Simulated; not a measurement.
## AlAs wire along [110], 24 atoms a period, H-terminated: bands by functional and under strain

Aim: is the AlAs wire along [110], 24 atoms a period, H-terminated a metal or a semiconductor?

Main program and level: unnamed code; DFT PBE, plane waves, PAW; relaxation of a wire's period; PAW set soft_1, in the first sound run; inputs show where later runs differ.

## 1. The structure

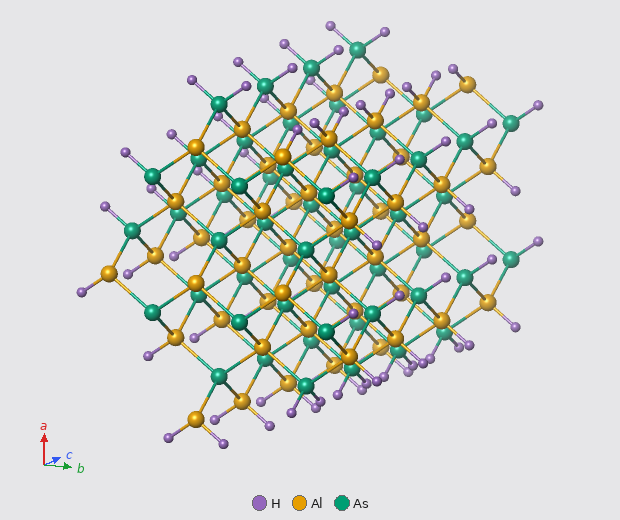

The cell as given, at a slant to the c axis (hydrogen purple, aluminium orange, arsenic teal). 1×1×4 cells are drawn. Some periodic images of atoms are drawn too.

The cell holds 40 atoms: 16 H, 12 Al and 12 As. Cell: a = 21.494 Å, b = 19.493 Å, c = 4.052 Å, α = 90.0°, β = 90.0°, γ = 90.0°. Vacuum lies along a and b. The structure's axis is c.

## 2. Relaxation of atoms and period

Band widths follow the bond lengths, so the wire is relaxed first. The atoms and the third cell vector are free; the box across stays fixed as vacuum. A Fermi-Dirac smearing is set since the result may be a metal. The pressure printed is a third of the stress's trace over the whole box, vacuum included; only the stress along the axis is relaxed.

Input file input.yaml:

```yaml
crystal:
  lattice:
    - [21.494, 0.0, 0.0]
    - [0.0, 19.493, 0.0]
    - [0.0, 0.0, 4.0517218562]
  atoms:
    - { symbol: H, position: [0.158183679, 0.38227681, 0.0] }
    - { symbol: Al, position: [0.200355444, 0.44803886, 0.0] }
    - { symbol: As, position: [0.400294962, 0.344111248, 0.0] }
    - { symbol: H, position: [0.424769703, 0.174421587, 0.0] }
    - { symbol: Al, position: [0.466941468, 0.240183637, 0.0] }
    - { symbol: Al, position: [0.466941468, 0.44803886, 0.0] }
    - { symbol: As, position: [0.666880986, 0.344111248, 0.0] }
    - { symbol: H, position: [0.708515532, 0.279186932, 0.0] }
    - { symbol: Al, position: [0.733527492, 0.44803886, 0.0] }
    - { symbol: H, position: [0.225367405, 0.655894082, 0.187646451] }
    - { symbol: H, position: [0.775699258, 0.655894082, 0.316383917] }
    - { symbol: As, position: [0.26700195, 0.655894082, 0.5] }
    - { symbol: As, position: [0.26700195, 0.44803886, 0.5] }
    - { symbol: H, position: [0.291476691, 0.278349199, 0.5] }
    - { symbol: H, position: [0.291476691, 0.825583743, 0.5] }
    - { symbol: Al, position: [0.333648456, 0.344111248, 0.5] }
    - { symbol: Al, position: [0.333648456, 0.551966471, 0.5] }
    - { symbol: Al, position: [0.333648456, 0.759821694, 0.5] }
    - { symbol: As, position: [0.533587974, 0.240183637, 0.5] }
    - { symbol: As, position: [0.533587974, 0.655894082, 0.5] }
    - { symbol: As, position: [0.533587974, 0.44803886, 0.5] }
    - { symbol: H, position: [0.558062715, 0.825583743, 0.5] }
    - { symbol: H, position: [0.57522252, 0.17525932, 0.5] }
    - { symbol: Al, position: [0.60023448, 0.344111248, 0.5] }
    - { symbol: Al, position: [0.60023448, 0.551966471, 0.5] }
    - { symbol: Al, position: [0.60023448, 0.759821694, 0.5] }
    - { symbol: As, position: [0.800173998, 0.44803886, 0.5] }
    - { symbol: H, position: [0.841808544, 0.383114543, 0.5] }
    - { symbol: H, position: [0.841808544, 0.512963176, 0.5] }
    - { symbol: H, position: [0.775699258, 0.655894082, 0.683616083] }
    - { symbol: H, position: [0.225367405, 0.655894082, 0.812353549] }
    - { symbol: H, position: [0.158183679, 0.513800909, 0.0] }
    - { symbol: As, position: [0.400294962, 0.551966471, 0.0] }
    - { symbol: As, position: [0.400294962, 0.759821694, 0.0] }
    - { symbol: H, position: [0.441929508, 0.82474601, 0.0] }
    - { symbol: Al, position: [0.466941468, 0.655894082, 0.0] }
    - { symbol: As, position: [0.666880986, 0.551966471, 0.0] }
    - { symbol: As, position: [0.666880986, 0.759821694, 0.0] }
    - { symbol: H, position: [0.708515532, 0.82474601, 0.0] }
    - { symbol: Al, position: [0.733527492, 0.655894082, 0.0] }
kpoints:
  mp_grid: { grid: [1, 1, 20] }
scf:
  occupations: { method: fermi_dirac, width: 0.05 }
hamiltonian:
  xc: pbe
  pseudopotentials: { kind: paw, paw: { folder: soft_1 } }
relax:
  cell: { fix: [a, b, alpha, beta, gamma] }
  max_steps: 45
  f_tol: 0.03
```

Launch:

```console
$ dft run input.yaml --threads 4 --pin off --max-ram 16384MiB --backend cpu --events-out ev --progress --plain --runs-dir out
```

Numbers of over 12 decimals in the logs are rounded to 6 here.

The log of the run:

```text
Engine: dft, aarch64-unknown-linux-gnu
Pseudopotentials: kind: paw
Pseudopotential: H, paw, valence charge 1, recommended cutoff 420 eV (normal), soft_1/H.paw
Pseudopotential: Al, paw, valence charge 3, recommended cutoff 420 eV (normal), soft_1/Al.paw
Pseudopotential: As, paw, valence charge 15, recommended cutoff 420 eV (normal), soft_1/As.paw
Functional definition: PBE
  parameter kappa = 0.804
  parameter beta = 0.066725
  exchange = pbe_x(kappa = kappa, mu = beta*pi^2/3)
  correlation = pbe_c(beta = beta)
Crystal: 40 atoms, lattice volume = 1697.601 Å³
Basis set: ecut = 420 eV, 33203 PW (Γ), exchange–correlation on 288×270×60 points (8 copies of the dense FFT grid, shifted against one another)
Bands: 156, of which v1, the nominal top of the filled ones, is band 116 counted from 1 (115 counted from 0)
Symmetry: 2 space group operations
Space group: Pm (ITA 6), of the structure as read, at distance tolerance 1.2e-4 Å
k-points: 11 of 20
Non-local potential: H, projectors of the file, l = 0: 2, l = 1: 1
Non-local potential: Al, projectors of the file, l = 0: 2, l = 1: 2, l = 2: 1
Non-local potential: As, projectors of the file, l = 0: 2, l = 1: 2, l = 2: 3, l = 3: 1
PAW form: soft (Blöchl's): semilocal exchange-correlation on the pseudo side does not see the compensation charge
PAW one-centre angular grid: H, 110 points (default); XC on 64 Gauss nodes
PAW one-centre angular grid: Al, 110 points (default); XC on 64 Gauss nodes
PAW one-centre angular grid: As, 590 points (default); XC on 64 Gauss nodes
Initial density: superposition of atomic densities (neutral atoms: chi_scale 0, normalization atom)
Initial wavefunctions: pseudopotential atomic-orbital guess
Functional: x = pbe(κ = 0.804, μ = 0.219515), c = pbe(β = 0.066725)
SCF iter   1: F=—  HF=-64989.657262 eV  |F-HF|=—  |Δ(HF+E_count)|=         —  Δρ=3.60e-2  dr2=2.74e1  ethr=3.10e-3  ⟨swp⟩=7.0  Hψ=7623  notcnv=0  defer=19
preconditioner: auto → Resta (q_TF=auto, 1.958 Å⁻¹)  ε∞=2.1  [insulator: Δε(μ)=2.399 eV  Ē_g=9.307 eV  σ=0.050 eV  W_gap=1.00  n_scr=222 (ndim 8)  ℏωp=9.5 eV  f_vac=0.518  D(μ)=0.00/eV (n_scr^D=0)  ε∞_Penn≈2.1  vacuum switching on, ρ_ref=6.3e-3 e/Å³]
SCF iter   2: F=—  HF=-64982.371385 eV  |F-HF|=—  |Δ(HF+E_count)|=    7.29e0  Δρ=1.60e-2  dr2=5.19e0  ethr=3.10e-3  ⟨swp⟩=3.0  Hψ=2531  notcnv=0  defer=375
SCF iter   3: F=—  HF=-64981.217789 eV  |F-HF|=—  |Δ(HF+E_count)|=    1.15e0  Δρ=4.62e-3  dr2=1.42e0  ethr=2.24e-3  ⟨swp⟩=3.0  Hψ=2588  notcnv=0  defer=330
SCF iter   4: F=—  HF=-64981.013398 eV  |F-HF|=—  |Δ(HF+E_count)|=   2.04e-1  Δρ=1.83e-3  dr2=1.89e-1  ethr=6.11e-4  ⟨swp⟩=4.3  Hψ=2564  notcnv=0  defer=315
SCF iter   5: F=—  HF=-64981.009273 eV  |F-HF|=—  |Δ(HF+E_count)|=   4.13e-3  Δρ=1.15e-3  dr2=1.47e-1  ethr=8.14e-5  ⟨swp⟩=4.7  Hψ=2330  notcnv=0  defer=290
SCF iter   6: F=—  HF=-64981.009154 eV  |F-HF|=—  |Δ(HF+E_count)|=   1.19e-4  Δρ=7.59e-4  dr2=4.02e-2  ethr=6.36e-5  ⟨swp⟩=3.1  Hψ=1919  notcnv=0  defer=290
SCF iter   7: F=—  HF=-64981.006232 eV  |F-HF|=—  |Δ(HF+E_count)|=   2.92e-3  Δρ=4.68e-4  dr2=1.77e-2  ethr=1.73e-5  ⟨swp⟩=1.4  Hψ=1791  notcnv=0  defer=290
SCF iter   8: F=—  HF=-64981.005089 eV  |F-HF|=—  |Δ(HF+E_count)|=   1.14e-3  Δρ=1.64e-4  dr2=2.84e-3  ethr=7.64e-6  ⟨swp⟩=2.0  Hψ=1542  notcnv=0  defer=290
SCF iter   9: F=—  HF=-64981.005000 eV  |F-HF|=—  |Δ(HF+E_count)|=   8.88e-5  Δρ=5.67e-5  dr2=2.30e-4  ethr=1.22e-6  ⟨swp⟩=2.0  Hψ=1758  notcnv=0  defer=290
SCF iter  10: F=—  HF=-64981.005003 eV  |F-HF|=—  |Δ(HF+E_count)|=   2.61e-6  Δρ=2.07e-5  dr2=3.78e-5  ethr=9.91e-8  ⟨swp⟩=2.0  Hψ=1753  notcnv=0  defer=290
SCF iter  11: F=—  HF=-64981.005085 eV  |F-HF|=—  |Δ(HF+E_count)|=   8.23e-5  Δρ=7.54e-6  dr2=2.72e-6  ethr=1.63e-8  ⟨swp⟩=2.0  Hψ=1940  notcnv=0  defer=290
SCF iter  12: F=—  HF=-64981.005086 eV  |F-HF|=—  |Δ(HF+E_count)|=   1.04e-6  Δρ=3.72e-6  dr2=7.24e-7  ethr=1.17e-9  ⟨swp⟩=2.0  Hψ=2084  notcnv=0  defer=290
SCF iter  13: F=-64981.005086 eV  HF=-64981.005086 eV  |F-HF|=1.89e-8  |Δ(HF+E_count)|=   1.56e-7  Δρ=1.19e-6  dr2=4.69e-8  ethr=4.31e-11  ⟨swp⟩=3.0  Hψ=5415  notcnv=0
SCF 1 converged in 13 iterations: F = -64981.005086 eV  dr2 = 4.69e-8
  greatest PAW one-centre occupation: 0.999 electrons in one spin orbital (limit 2), on the As atom at site 11 (counted from 0), in its partial waves of l = 2
relax step   1: F+E_penalty+E_count = -64981.00508633 eV  Δ(F+E_penalty+E_count) = +0.000e0 eV  max|allowed force component| = 1.376e0 eV/Å  Δτ_max = 0.0000 Å  P = +0.258 GPa  Ω = 1697.601 Å³  fix = [a, b, alpha, beta, gamma]  reactions: a +0.027, b -0.278 GPa; gamma -0.004 GPa/rad  (13 SCF iters, dr2 threshold 1.00e-7 eV, accepted)
Crystal: 40 atoms, lattice volume = 1729.079 Å³
Basis set: ecut = 420 eV, 33723 PW (Γ), exchange–correlation on 288×270×60 points (8 copies of the dense FFT grid, shifted against one another)
Initial density: handed on by an earlier stage of this run
Initial wavefunctions: those handed on with the density
iter 1 solved again at ethr=4.04e-4 eV; its pass at ethr=3.10e-3 eV (dr2=9.36e-1 eV) is discarded
SCF iter   1: F=—  HF=-64982.271302 eV  |F-HF|=—  |Δ(HF+E_count)|=         —  Δρ=7.26e-3  dr2=9.61e-1  ethr=4.04e-4  ⟨swp⟩=5.5  Hψ=8528  notcnv=0  defer=1
preconditioner: auto → Resta (q_TF=auto, 1.952 Å⁻¹)  ε∞=2.2  [insulator: Δε(μ)=0.325 eV  Ē_g=8.743 eV  σ=0.050 eV  W_gap=0.93  n_scr=226 (ndim 8)  ℏωp=9.5 eV  f_vac=0.558  D(μ)=0.18/eV (n_scr^D=0)  ε∞_Penn≈2.2  vacuum switching on, ρ_ref=5.5e-3 e/Å³]
SCF iter   2: F=—  HF=-64982.061316 eV  |F-HF|=—  |Δ(HF+E_count)|=   2.10e-1  Δρ=3.53e-3  dr2=1.86e-1  ethr=4.04e-4  ⟨swp⟩=6.1  Hψ=3355  notcnv=0  defer=34
SCF iter   3: F=—  HF=-64982.040651 eV  |F-HF|=—  |Δ(HF+E_count)|=   2.07e-2  Δρ=9.78e-4  dr2=5.99e-2  ethr=8.00e-5  ⟨swp⟩=3.0  Hψ=2911  notcnv=0  defer=299
SCF iter   4: F=—  HF=-64982.031436 eV  |F-HF|=—  |Δ(HF+E_count)|=   9.21e-3  Δρ=3.23e-4  dr2=2.59e-3  ethr=2.58e-5  ⟨swp⟩=2.5  Hψ=1884  notcnv=0  defer=299
SCF iter   5: F=—  HF=-64982.031780 eV  |F-HF|=—  |Δ(HF+E_count)|=   3.44e-4  Δρ=1.10e-4  dr2=5.13e-4  ethr=1.12e-6  ⟨swp⟩=2.0  Hψ=2217  notcnv=0  defer=324
SCF iter   6: F=—  HF=-64982.031778 eV  |F-HF|=—  |Δ(HF+E_count)|=   2.65e-6  Δρ=3.78e-5  dr2=5.01e-5  ethr=2.21e-7  ⟨swp⟩=2.0  Hψ=1868  notcnv=0  defer=324
SCF iter   7: F=—  HF=-64982.031789 eV  |F-HF|=—  |Δ(HF+E_count)|=   1.11e-5  Δρ=1.25e-5  dr2=6.24e-6  ethr=2.16e-8  ⟨swp⟩=2.0  Hψ=2041  notcnv=0  defer=324
SCF iter   8: F=-64982.031792 eV  HF=-64982.031791 eV  |F-HF|=2.82e-7  |Δ(HF+E_count)|=   2.46e-6  Δρ=4.72e-6  dr2=6.96e-7  ethr=1.72e-9  ⟨swp⟩=4.1  Hψ=5119  notcnv=0
[...]
SCF iter   3: F=—  HF=-64982.189254 eV  |F-HF|=—  |Δ(HF+E_count)|=   3.93e-3  Δρ=5.00e-6  dr2=4.10e-7  ethr=6.41e-10  ⟨swp⟩=3.7  Hψ=3361  notcnv=0  defer=1
SCF iter   4: F=—  HF=-64982.189326 eV  |F-HF|=—  |Δ(HF+E_count)|=   7.19e-5  Δρ=9.45e-7  dr2=2.39e-8  ethr=1.77e-10  ⟨swp⟩=2.2  Hψ=2970  notcnv=0  defer=3
SCF iter   5: F=—  HF=-64982.189327 eV  |F-HF|=—  |Δ(HF+E_count)|=   1.17e-6  Δρ=4.19e-7  dr2=5.95e-9  ethr=1.03e-11  ⟨swp⟩=2.0  Hψ=1937  notcnv=0  defer=3
SCF iter   6: F=—  HF=-64982.189327 eV  |F-HF|=—  |Δ(HF+E_count)|=   7.51e-8  Δρ=1.35e-7  dr2=1.09e-9  ethr=2.56e-12  ⟨swp⟩=2.0  Hψ=2083  notcnv=0  defer=3
SCF iter   7: F=-64982.189327 eV  HF=-64982.189327 eV  |F-HF|=6.61e-9  |Δ(HF+E_count)|=   7.69e-8  Δρ=3.70e-8  dr2=6.25e-11  ethr=1.00e-12  ⟨swp⟩=4.7  Hψ=4966  notcnv=0
SCF 11 converged in 7 iterations: F = -64982.189327 eV  dr2 = 6.25e-11
relax step  11: F+E_penalty+E_count = -64982.18932727 eV  Δ(F+E_penalty+E_count) = -7.292e-3 eV  max|allowed force component| = 2.590e-2 eV/Å  Δτ_max = 0.0000 Å  P = -0.009 GPa  Ω = 1743.303 Å³  fix = [a, b, alpha, beta, gamma]  reactions: a -0.038, b +0.001 GPa; gamma +0.001 GPa/rad  stress off target by 8.48e-3 GPa on what of the cell is left free  SCF on the basis re-selected at this cell (its energy is not comparable with the rows above)  (7 SCF iters)
basis re-selected at this cell: Δ(F+E_penalty+E_count) = -7.292e-3 eV, ΔP = +0.004 GPa vs the last step (what re-selecting the basis moved, of the pressure what is left beyond the Pulay correction that the steps carried, after the strain that the cell walked since its last selection, with what the two solves' SCF thresholds leave and, on support functions, any second-order correction that the steps lacked; it is no m [...]
SCF converged after 7 iterations
Free energy (F): -64982.189327 eV
Harris-Foulkes:  -64982.189327 eV  (|F-HF|=6.61e-9)
Internal energy: -64982.189257 eV  (E = F + TS)
E sigma→0 (E₀):  -64982.189292 eV
Entropy (-TS):   -0.000070 eV (-0.002 meV/atom)
Fermi energy:    -0.434496 eV
--- Per-component energies (eV) ---
  E_band       = -5031.272678
  E_kinetic    = 1640.618374
  E_local      = -111020.560812  (includes V_loc(G=0)·N_el)
  E_nonlocal   = -4585.759402
  E_hartree    = 55871.848588
  E_xc         = -1428.419869
  E_vxc        = -1403.158648  (∫ρ·V_xc dr)
  E_paw        = -29806.921978  (= ΣΔE_a)
  E_vpaw       = -1406.094826  (= ΣTr[D̂ρ^β])
  E_aug_tail   = -0.015221  (compensation charges beyond the density's cutoff)
  E_ewald      = 24347.021063
  E_smearing   = -0.000070  (= −TS)
  E_closure    = -0.000000  (closes the sum)
  Σ components = -64982.189327   (vs F -64982.189327, Δ=0.00e0)
--- Forces (eV/Å), atoms counted from 1 ---
  atom   1  H      0.01412473    -0.00722496     0.00000000
  atom   2  Al    -0.02590154     0.00564441    -0.00000000
  atom   3  As    -0.00825435    -0.00286025    -0.00000000
  atom   4  H     -0.00033825     0.00043037    -0.00000000
  atom   5  Al     0.00613889     0.00004190     0.00000000
  atom   6  Al    -0.00019019     0.00394602     0.00000000
  atom   7  As    -0.00701040     0.00137901    -0.00000000
  atom   8  H      0.00810105     0.00894277     0.00000000
  atom   9  Al     0.00799593    -0.01543759     0.00000000
  atom  10  H     -0.00142250    -0.00724254     0.00419829
  atom  11  H     -0.00545940     0.00127463    -0.00409284
  atom  12  As    -0.00225784     0.00075049    -0.00000000
  atom  13  As     0.00919157    -0.00930522     0.00000000
  atom  14  H      0.00142445     0.00025856     0.00000000
  atom  15  H     -0.00115476     0.00213859    -0.00000000
  atom  16  Al     0.00510339     0.00299334     0.00000000
  atom  17  Al    -0.00714574     0.00457406    -0.00000000
  atom  18  Al     0.00837978     0.01477011     0.00000000
  atom  19  As     0.00554213    -0.00205163     0.00000000
  atom  20  As     0.00361949    -0.00590586     0.00000000
  atom  21  As     0.00818210    -0.00260070     0.00000000
  atom  22  H      0.00120074    -0.00278221    -0.00000000
  atom  23  H     -0.00532568    -0.00261658    -0.00000000
  atom  24  Al    -0.00462118     0.00081724    -0.00000000
  atom  25  Al    -0.00991785     0.00093999    -0.00000000
  atom  26  Al     0.00072457     0.00508905     0.00000000
  atom  27  As     0.02502064    -0.00331496     0.00000000
  atom  28  H     -0.02014248     0.00816620    -0.00000000
  atom  29  H     -0.01305887    -0.00467325    -0.00000000
  atom  30  H     -0.00545940     0.00127463     0.00409284
  atom  31  H     -0.00142250    -0.00724254    -0.00419829
  atom  32  H     -0.00016999     0.01596373     0.00000000
  atom  33  As     0.00887365    -0.01279883     0.00000000
  atom  34  As    -0.00105706     0.00181577    -0.00000000
  atom  35  H      0.00292655    -0.00180686     0.00000000
  atom  36  Al     0.00073901     0.00108374     0.00000000
  atom  37  As    -0.00021978     0.00816445     0.00000000
  atom  38  As     0.00185741    -0.00472288    -0.00000000
  atom  39  H     -0.00034442    -0.00513946    -0.00000000
  atom  40  Al     0.00172807     0.00726407     0.00000000
  max |Σ_I F_I| component: 3.16e-6 eV/Å
--- Stress (GPa, compression-positive) ---
       -0.037759      -0.001061      -0.000000
       -0.001058       0.000984      -0.000000
       -0.000000      -0.000000       0.008483
  P = ⅓ Tr σ = -0.0094 GPa (-0.094 kbar)
--- Relaxed structure (10 steps of the walk, 9 accepted, 1 SCFs on fresh bases) ---
  F+E_penalty+E_count = -64982.18932727 eV   max|allowed force component| = 2.590e-2 eV/Å   (the final SCF, on the basis selected at the relaxed cell)
  cell:  # Å, volume = 1743.3033 Å³
    - [21.494, 0, 0]
    - [0, 19.493, 0]
    - [0, 0, 4.160802]
  atoms:
    - { symbol: H, position: [0.143630, 0.408260, 0] }
    - { symbol: Al, position: [0.201274, 0.460074, 0] }
    - { symbol: As, position: [0.399340, 0.339735, 0] }
    - { symbol: H, position: [0.429649, 0.162600, 0] }
    - { symbol: Al, position: [0.463482, 0.235149, 0] }
    - { symbol: Al, position: [0.465208, 0.441926, 0] }
    - { symbol: As, position: [0.663316, 0.350113, 0] }
    - { symbol: H, position: [0.706573, 0.288189, 0] }
    - { symbol: Al, position: [0.726473, 0.456128, 0] }
    - { symbol: H, position: [0.231426, 0.649128, 0.229325] }
    - { symbol: H, position: [0.783174, 0.645953, 0.310030] }
    - { symbol: As, position: [0.278547, 0.649727, 0.5] }
    - { symbol: As, position: [0.265905, 0.439517, 0.5] }
    - { symbol: H, position: [0.295138, 0.265055, 0.5] }
    - { symbol: H, position: [0.287343, 0.828796, 0.5] }
    - { symbol: Al, position: [0.332001, 0.335982, 0.5] }
    - { symbol: Al, position: [0.336123, 0.535960, 0.5] }
    - { symbol: Al, position: [0.332401, 0.764213, 0.5] }
    - { symbol: As, position: [0.530065, 0.243196, 0.5] }
    - { symbol: As, position: [0.532725, 0.656105, 0.5] }
    - { symbol: As, position: [0.531490, 0.447574, 0.5] }
    - { symbol: H, position: [0.558590, 0.829293, 0.5] }
    - { symbol: H, position: [0.574968, 0.182688, 0.5] }
    - { symbol: Al, position: [0.596749, 0.344857, 0.5] }
    - { symbol: Al, position: [0.597776, 0.551661, 0.5] }
    - { symbol: Al, position: [0.600147, 0.761322, 0.5] }
    - { symbol: As, position: [0.791896, 0.458491, 0.5] }
    - { symbol: H, position: [0.843725, 0.405577, 0.5] }
    - { symbol: H, position: [0.830307, 0.523622, 0.5] }
    - { symbol: H, position: [0.783174, 0.645953, 0.689970] }
    - { symbol: H, position: [0.231426, 0.649128, 0.770675] }
    - { symbol: H, position: [0.187906, 0.541590, 0] }
    - { symbol: As, position: [0.400903, 0.547864, 0] }
    - { symbol: As, position: [0.396571, 0.751395, 0] }
    - { symbol: H, position: [0.438348, 0.814357, 0] }
    - { symbol: Al, position: [0.468515, 0.650571, 0] }
    - { symbol: As, position: [0.662436, 0.557382, 0] }
    - { symbol: As, position: [0.664795, 0.749927, 0] }
    - { symbol: H, position: [0.702171, 0.816428, 0] }
    - { symbol: Al, position: [0.742757, 0.653895, 0] }
```

It took 20 min on 4 threads of Arm Neoverse V1, shared host; peak memory 5.5 GiB; 79 min of CPU time.

[end of part 1 of 4]

[Logs are printed without paths, hosts, clocks, repeated set-up lines and the standing remarks that a program may print on its own settings, such as how far it seeks lower states.]

[Hosts, paths, dates, database ids (printed as entryN), source tags and the programs' standing remarks are cut or masked in the printed files.]
